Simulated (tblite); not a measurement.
# Run report: Si$_{2}$H$_{4}$F$_{2}$, energy and gradient calculation

- system: Si$_{2}$H$_{4}$F$_{2}$
- method: IPEA1-xTB, U-SCC (tblite 0.8.0)

The geometry comes from this level: PBE0-D4/def2-TZVP.

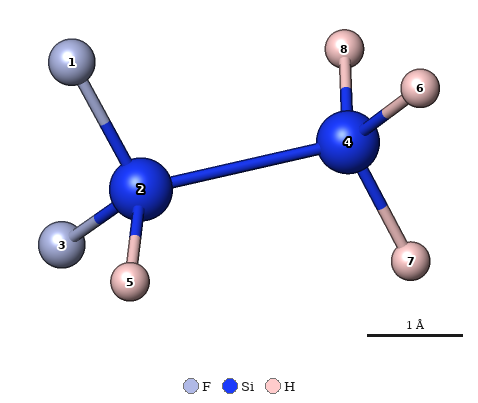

Figure 1. The structure as given in the input (ball-and-stick view, seen at a tilt; atoms are numbered from 1 in the order of the input). Bond lengths as drawn: F–Si 1.59 Å, H–Si 1.48 to 1.49 Å and Si–Si 2.34 Å.

Input (calc.py)
```python
import json
import numpy as np
from ase.io import read
from tblite.ase import TBLite
from ase.units import Hartree
from ase.units import Debye

system = read("start.sdf")
start = system.get_positions()

system.calc = TBLite(method="IPEA1-xTB", charge=0, spin_polarization=1.0)
print(f"Potential energy: {system.get_potential_energy() / Hartree:.6f} Eh")
print(f"Dipole: {np.linalg.norm(system.get_dipole_moment()) / Debye:.4f} D")
for a, q in zip(system, system.get_charges()):
    print(f"{a.symbol}{a.index + 1} {q:+.4f}")
print("Forces (eV/angstrom):")
for a, F in zip(system, system.get_forces()):
    print(f"{a.symbol:<2} {F[0]:11.6f} {F[1]:11.6f} {F[2]:11.6f}")
json.dump(dict(energy=system.get_potential_energy(), forces=system.get_forces().tolist(), dipole=system.get_dipole_moment().tolist(), charges=system.get_charges().tolist(),
               symbols=system.get_chemical_symbols(), start=start.tolist(), final=system.positions.tolist()), open("results.json", "w"))
```

File start.sdf
```

     RDKit          3D

  8  7  0  0  0  0  0  0  0  0999 V2000
    0.9719   -1.0464    1.7295 F   0  0  0  0  0  0  0  0  0  0  0  0
    1.0618   -0.3205    0.3140 Si  0  0  0  0  0  4  0  0  0  0  0  0
    1.6187   -1.3925   -0.7250 F   0  0  0  0  0  0  0  0  0  0  0  0
   -1.0752    0.3728   -0.3469 Si  0  0  0  0  0  4  0  0  0  0  0  0
    2.0810    0.7488    0.4318 H   0  0  0  0  0  0  0  0  0  0  0  0
   -1.5952    1.3523    0.6429 H   0  0  0  0  0  0  0  0  0  0  0  0
   -0.9832    1.0253   -1.6793 H   0  0  0  0  0  0  0  0  0  0  0  0
   -1.9877   -0.7968   -0.4227 H   0  0  0  0  0  0  0  0  0  0  0  0
  2  1  1  0
  3  2  1  0
  4  2  1  0
  5  2  1  0
  6  4  1  0
  7  4  1  0
  8  4  1  0
M  END
$$$$
```

Run on 1 thread of Intel Xeon @ 2.50GHz (Skylake/Cascade Lake), 176 GiB of memory available, shared host.

Command:
```bash
python calc.py
```

Output
```
------------------------------------------------------------
  cycle        total energy    energy error   density error
------------------------------------------------------------
      1     -16.91087409102  -1.6981988E+01   3.0815088E-01
      2     -17.01196203186  -1.0108794E-01   1.8388815E-01
      3     -17.00538648846   6.5755434E-03   7.6465218E-02
      4     -17.01927097594  -1.3884487E-02   1.5174076E-02
      5     -17.02065957369  -1.3885978E-03   3.2430068E-03
      6     -17.02064674865   1.2825042E-05   1.4870276E-03
      7     -17.02066304672  -1.6298071E-05   3.9365489E-04
      8     -17.02066427805  -1.2313262E-06   6.4317457E-05
      9     -17.02066430629  -2.8243651E-08   1.6526362E-05
------------------------------------------------------------

 total:                                   0.011 sec
Potential energy: -17.020664 Eh
Dipole: 1.5437 D
F1 -0.1626
Si2 +0.3624
F3 -0.1626
Si4 +0.1221
H5 -0.0360
H6 -0.0407
H7 -0.0407
H8 -0.0419
Forces (eV/angstrom):
F     0.191591    0.171888   -0.324707
Si   -0.032558    0.714067   -0.110477
F     0.021321    0.263714    0.320581
Si    0.218713   -0.028776    0.061799
H    -0.629997   -1.015903   -0.022797
H     0.104517   -0.645766   -0.797695
H    -0.338727   -0.408877    0.884414
H     0.465140    0.949654   -0.011117
```

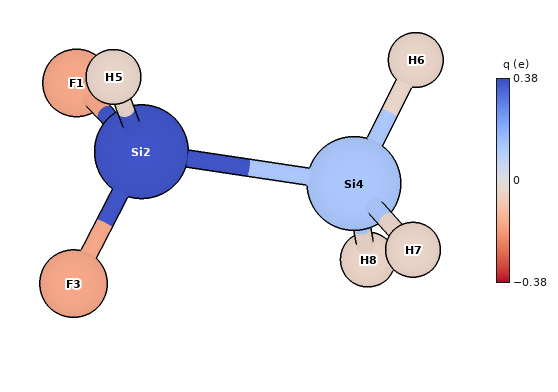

Figure 2. Mulliken charges, as the colour of each atom (ball-and-stick view, seen at a tilt; atoms are numbered from 1 in the order of the input). By element: F −0.16, Si +0.12 to +0.36 and H −0.04 e.

Results in brief

| quantity | value |
| --- | --- |
| outcome | converged |
| total energy | −17.020664 hartree |
| largest force | 1.196 eV/Å |
| dipole moment | 1.54 D |
| wall time | 0.81 s |
| peak memory | 0.11 GiB |
